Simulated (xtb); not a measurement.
# C3H9Al (trimethylaluminium (TMA)) at GFN2-xTB

We compute a geometry optimisation of C3H9Al (trimethylaluminium (TMA)). 

Program for the calculation: xtb 6.7.1 later snapshot.

1 further run of the same task is left out (set aside as unsound or not needed).

## (1) The structure to begin with

The species is C3H9Al (13 atoms), meant as a singlet with charge 0. SMILES: `[CH3][Al]([CH3])[CH3]`. All atoms were displaced at random from a relaxed shape. The run starts from this shape.

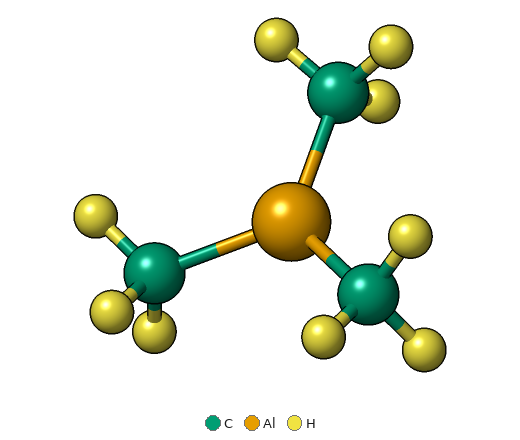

Viewed from a chosen angle; carbon teal, aluminium amber, hydrogen yellow.

## (2) A structure relaxation at GFN2-xTB

xtb.inp reads:

```
$opt
   hessian=lindh-d2
$end
```

input.xyz reads:

```xyz
13
C3H9Al
C     -0.525940     1.742780    -0.862110
Al    -0.070750    -0.011540    -0.009100
C      1.232290     0.023140     1.568730
C     -0.738760    -1.745320    -0.710380
H      0.278450     2.532250    -0.775380
H     -1.319480     2.160040    -0.481570
H     -0.754320     1.613150    -2.050720
H      2.001480     0.874520     1.622320
H      1.946540    -0.916720     1.556880
H      0.745560     0.047510     2.642680
H     -0.875690    -1.599760    -1.804530
H     -1.744010    -2.047930    -0.253790
H     -0.065250    -2.612950    -0.574800
```

The run is started by

```sh
$ xtb input.xyz -c 0 --uhf 0 --opt tight --input xtb.inp > out.txt
```

The log of the run:

```text
* xtb version 6.7.1
[...]
          :  # basis functions                  31          :
[...]
          :  # electrons                        24          :
[...]
          :  Hamiltonian                  GFN2-xTB          :
[...]
          :  net charge                          0          :
          :  unpaired electrons                  0          :
[...]
   *** convergence criteria satisfied after 13 iterations ***
[...]
   *** GEOMETRY OPTIMIZATION CONVERGED AFTER 10 ITERATIONS ***
[...]
   *** convergence criteria satisfied after 3 iterations ***
[...]
         ::                     SUMMARY                     ::
         :::::::::::::::::::::::::::::::::::::::::::::::::::::
         :: total energy             -12.031035906387 Eh    ::
         :: gradient norm              0.000237234654 Eh/a0 ::
         :: HOMO-LUMO gap              4.577546250085 eV    ::
         ::.................................................::
         :: SCC energy               -12.205905598208 Eh    ::
         :: -> isotropic ES            0.030033490656 Eh    ::
         :: -> anisotropic ES          0.004172060316 Eh    ::
         :: -> anisotropic XC          0.000615427262 Eh    ::
         :: -> dispersion             -0.005051085694 Eh    ::
         :: repulsion energy           0.174869691821 Eh    ::
         :: add. restraining           0.000000000000 Eh    ::
         :: total charge              -0.000000000000 e     ::
         :::::::::::::::::::::::::::::::::::::::::::::::::::::
[...]
        12        2.0000           -0.3615533              -9.8384 (HOMO)
        13                         -0.1933315              -5.2608 (LUMO)
[...]
     #   Z          covCN         q      C6AA      α(0)
     1   6          3.608    -0.215    25.405     7.282
     2  13          2.509     0.247    98.306    20.369
     3   6          3.608    -0.215    25.403     7.281
     4   6          3.608    -0.215    25.405     7.282
     5   1          0.924     0.046     2.371     2.408
     6   1          0.924     0.040     2.443     2.444
     7   1          0.924     0.046     2.369     2.407
     8   1          0.924     0.047     2.363     2.404
     9   1          0.924     0.046     2.373     2.409
    10   1          0.924     0.041     2.440     2.443
    11   1          0.924     0.046     2.370     2.408
    12   1          0.924     0.040     2.443     2.444
    13   1          0.924     0.046     2.369     2.407
[...]
     #   Z sym  total        # sym  WBO       # sym  WBO       # sym  WBO
 ---------------------------------------------------------------------------
     1   6      3.911 --     2      1.015     6      0.929     5      0.927
                             7      0.926
     2  13      3.643 --     3      1.015     4      1.015     1      1.015
     3   6      3.911 --     2      1.015    10      0.929     9      0.926
                             8      0.926
     4   6      3.911 --     2      1.015    12      0.929    13      0.927
                            11      0.926
     5   1      0.998 --     1      0.927
     6   1      0.998 --     1      0.929
     7   1      0.998 --     1      0.926
     8   1      0.998 --     3      0.926
     9   1      0.998 --     3      0.926
    10   1      0.998 --     3      0.929
[...]
molecular dipole:
                 x           y           z       tot (Debye)
 q only:        0.028      -0.002      -0.019
   full:        0.015      -0.001      -0.010       0.046
molecular quadrupole (traceless):
[...]
          | TOTAL ENERGY              -12.031035906387 Eh   |
          | GRADIENT NORM               0.000237234654 Eh/α |
          | HOMO-LUMO GAP               4.577546250085 eV   |
           -------------------------------------------------
[...]
```

Standard error:

```text
normal termination of xtb
```

It also wrote xtbopt.xyz:

```text
13
 energy: -12.031035906387 gnorm: 0.000237234654 xtb: 6.7.1
C           -0.49220141593724        1.72880617729446       -0.87819172883127
Al           0.02698965334678        0.00304883898459       -0.02120986598074
C            1.25198509751213       -0.00389632998485        1.55408563200219
C           -0.72290977899091       -1.71187065147054       -0.71329213429447
H            0.28780112928207        2.49275780081689       -0.79099418996358
H           -1.39207827490328        2.16153833613095       -0.42898616405345
H           -0.71110982386520        1.61486823750471       -1.94526338341741
H            1.91729764892717        0.86613180181958        1.56983569192181
H            1.88893453260505       -0.89443991164121        1.58533965380508
H            0.70832995742470        0.01148135635968        2.50453154734080
H           -0.91504290720551       -1.67804526416984       -1.79112801964505
H           -1.67866885374253       -1.96690088488955       -0.24349326709681
H           -0.05920696445327       -2.56430950675488       -0.53300377178711
```

Wall time 0.075 s (1 thread of Arm Neoverse V1, shared host).

Step by step:

```
step  energy from the first frame kept (eV)
   0                                 0.0000
   1                                -0.7025
   2                                -0.7884
   3                                -0.7986
   4                                -0.8048
   5                                -0.8059
   6                                -0.8063
   7                                -0.8065
   8                                -0.8065
   9                                -0.8066
```

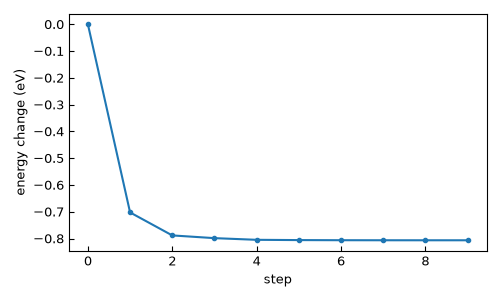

Energy along the run.

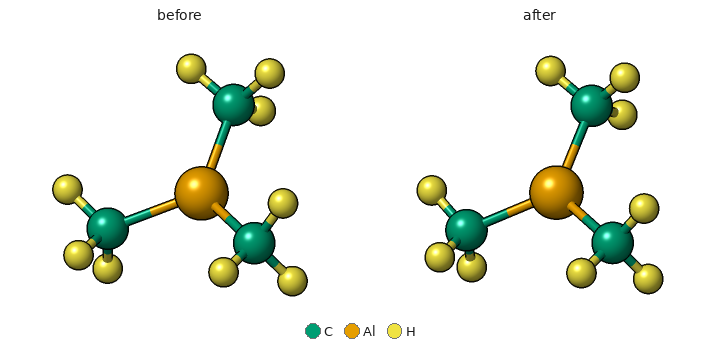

Before and after, at one scale.

After the run. Bond lengths: C1–Al2 1.996 Å, Al2–C3 1.996 Å, Al2–C4 1.996 Å, C1–H5 1.095 Å, C1–H6 1.095 Å, C1–H7 1.095 Å, C3–H8 1.095 Å, C3–H9 1.095 Å, C3–H10 1.095 Å, C4–H11 1.095 Å, C4–H12 1.095 Å, C4–H13 1.095 Å. Some angles: C1–Al2–C3 120.1°, C1–Al2–C4 119.8°, C3–Al2–C4 120.1°, Al2–C1–H5 112.6°, Al2–C1–H6 112.3°, Al2–C1–H7 112.4°, Al2–C3–H8 112.4°, Al2–C3–H9 112.5°, Al2–C3–H10 112.4°, Al2–C4–H11 112.4°.

## (3) Outcome

Level: GFN2-xTB.

```
                      quantity          value
       total energy at the end   -12.03104 Eh
                 dipole moment         0.05 D
                   HOMO energy       -9.84 eV
                   LUMO energy       -5.26 eV
                 HOMO–LUMO gap        4.58 eV
             dispersion energy  -13.26 kJ/mol
mean polarisability (D4 model)     64.0 bohr³
```

What this shows: At the final geometry: Bond lengths: C1–Al2 1.996 Å, Al2–C3 1.996 Å, Al2–C4 1.996 Å, C1–H5 1.095 Å, C1–H6 1.095 Å, C1–H7 1.095 Å, C3–H8 1.095 Å, C3–H9 1.095 Å, C3–H10 1.095 Å, C4–H11 1.095 Å, C4–H12 1.095 Å, C4–H13 1.095 Å. Some angles: C1–Al2–C3 120.1°, C1–Al2–C4 119.8°, C3–Al2–C4 120.1°, Al2–C1–H5 112.6°, Al2–C1–H6 112.3°, Al2–C1–H7 112.4°, Al2–C3–H8 112.4°, Al2–C3–H9 112.5°, Al2–C3–H10 112.4°, Al2–C4–H11 112.4°. The optimisation took 10 steps and changed the energy by -0.807 eV. Mulliken charges run from -0.21 on C1 to +0.25 on Al2.
